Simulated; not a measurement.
# Single-point calculation of DyNi₂Si₂

DyNi₂Si₂ (P1, 5 atoms in the cell), set up with DFT, PBE, plane waves, norm-conserving potentials, Ueff = 6.26 eV on Dy f; Ueff = 6 eV on Ni d.

The structure is a cell in which some sites were substituted by a generator.

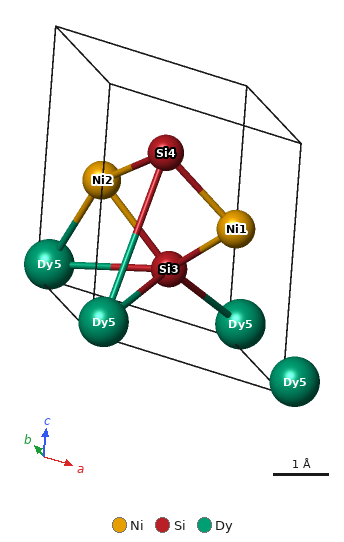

The structure (ball-and-stick view of the cell of the calculation, set on other vectors, seen slightly off an axis; atoms are numbered from 1 in the order of the input).

### Input file
```yaml
crystal:
  lattice:
    - [0.145166, 4.005565, -0.193498]
    - [3.828903, 0.145166, 0.029757]
    - [1.950357, 2.313869, -4.971872]
  atoms:
    - { symbol: Ni, position: [0.774466, 0.206755, 0.536588] }
    - { symbol: Ni, position: [0.289838, 0.771286, 0.489353] }
    - { symbol: Si, position: [0.39036, 0.435653, 0.246605] }
    - { symbol: Si, position: [0.651554, 0.571469, 0.736464] }
    - { symbol: Dy, position: [0.892154, 0.95293, 0.067694], spin: 5.0 }
kpoints:
  mp_grid: { grid: [5, 5, 4], shift: [0.5, 0.0, 0.5] }
magnetization:
  spin_polarized: true
scf:
  occupations: { method: cold, width: 0.01 }
hamiltonian:
  pseudopotentials: { kind: nc, accuracy: standard }
  xc: pbe
  hubbard:
    projectors: all-electron-ortho-atomic
    sites:
      - { species: Dy, l: f, u_eff: 6.26 }
      - { species: Ni, l: d, u_eff: 6.0 }
basis:
  ecutwfc: 420
  ecutrho_ratio: 8
output:
  forces: true
  stress: true
  eigenvalues: true
```

Hardware: 1 thread of Intel Xeon @ 2.90GHz (Ice Lake), 64 GiB of memory available, shared host.

Run as:
```bash
dft run input.yaml --threads 1 --pin off --max-ram 2560MiB --backend cpu --events-out ev --progress --plain --runs-dir out
```

### Log
```
Error: no pseudopotential record for Dy at [file] Nothing was run.
  By this build's list the table `kind: nc`, `accuracy: standard` of `hamiltonian.pseudopotentials` has no Dy in this build's library.
Fix: take Dy from another table that serves this run, or name a record of your own for Dy alone.
  `kind`, and `accuracy` or `source` (`level` with this project's own files alone, `core` of norm-conserving files with no table named), under `hamiltonian.pseudopotentials` apply to every element of the deck. For PBE this build's library has files of Dy, which may not all serve this run, under
    kind: nc       accuracy: lanthanide_3plus (`lanthanide_3plus` for 3+ ions alone)
    kind: paw      source: dft or jth, or accuracy: standard or stringent (the limits of `source: dft`: that key's Limitations)
  To change Dy alone, name a record of the deck's `kind` under `hamiltonian.pseudopotentials.paw`, as `Dy: <path>` (`python -m dft.pseudopotential add <file.upf> <file.paw>` makes one from a UPF file).
  `python` is the interpreter of the environment that holds the engine's wheel, or a checkout's `.venv/bin/python`.
```

### What the run reported

```json
{"quantity": "outcome", "value": "refused by the program"}
{"quantity": "space group (tolerance 0.01 Å)", "value": "P1 (1)"}
```

Settings chosen away from the usual ones: hamiltonian.pseudopotentials set to {"kind": "nc", "accuracy": "standard"} (from {"kind": "paw"}); scf.occupations.method set to cold (from fermi_dirac); scf.occupations.width set to 0.01; basis.ecutrho_ratio set to 8. The program refused the input: “no pseudopotential record for Dy at [file] Nothing was run. By this build's list the table `kind: nc`, `accuracy: standard` of `hamiltonian.pseudopotentials` has no Dy in this build's library. Fix: take Dy from another table that serves this run, or name a record of your own for Dy alone …”

The run behind this (5 atoms in its input) lasted 0.04 s of wall time on one thread of Intel Xeon Platinum 8375C (Ice Lake). The machine was shared with other jobs. The program was a development build.
